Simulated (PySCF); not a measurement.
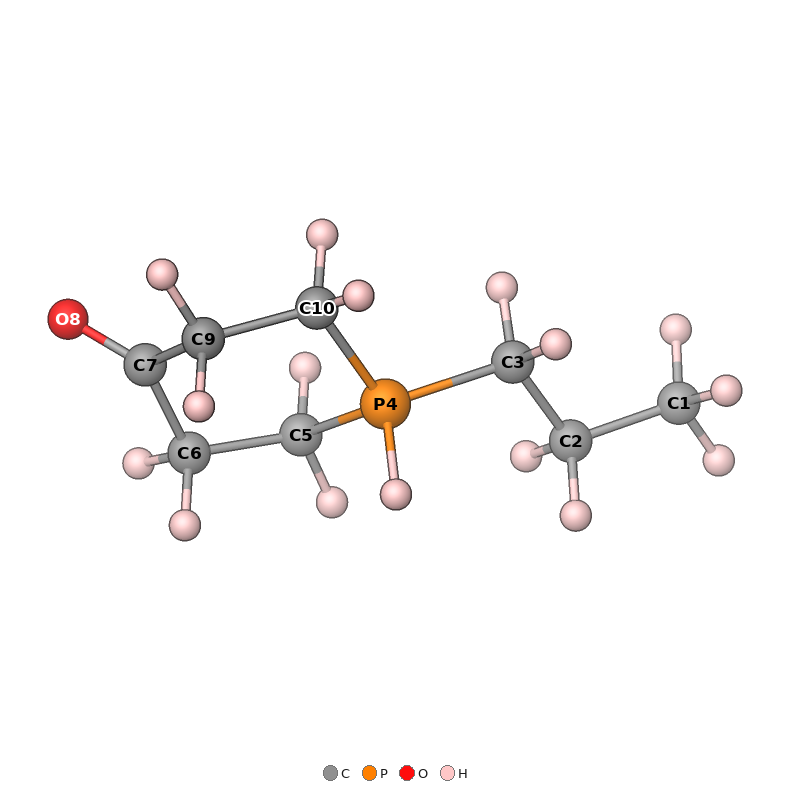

Distant atoms are faded towards the background colour. Charge +1, singlet. The computed structure is the end point of a PBE0-D3(BJ)/def2-SVP optimisation. No frequency run is at hand to confirm it as a minimum.

> What is the conformation of the ring P4–C5–C6–C7–C9–C10?

It is a chair (Cremer–Pople θ = 1°, folded into 0 to 90°). The Cremer–Pople amplitude Q is 0.56 Å.

> Give the torsion angles round the ring, beginning with the bond from its second to its third atom.

53°, −59°, 59°, −53°, 46°, −46°.

> Are the substituents other than hydrogen axial or equatorial?

C3 on P4 is equatorial.

Time and hardware: the PBE0-D3(BJ)/def2-SVP geometry optimisation behind this (26 atoms in its input) took 5 min of wall time on one thread of Arm Neoverse V1, with a peak memory of 0.93 GiB. The host was shared with other jobs.
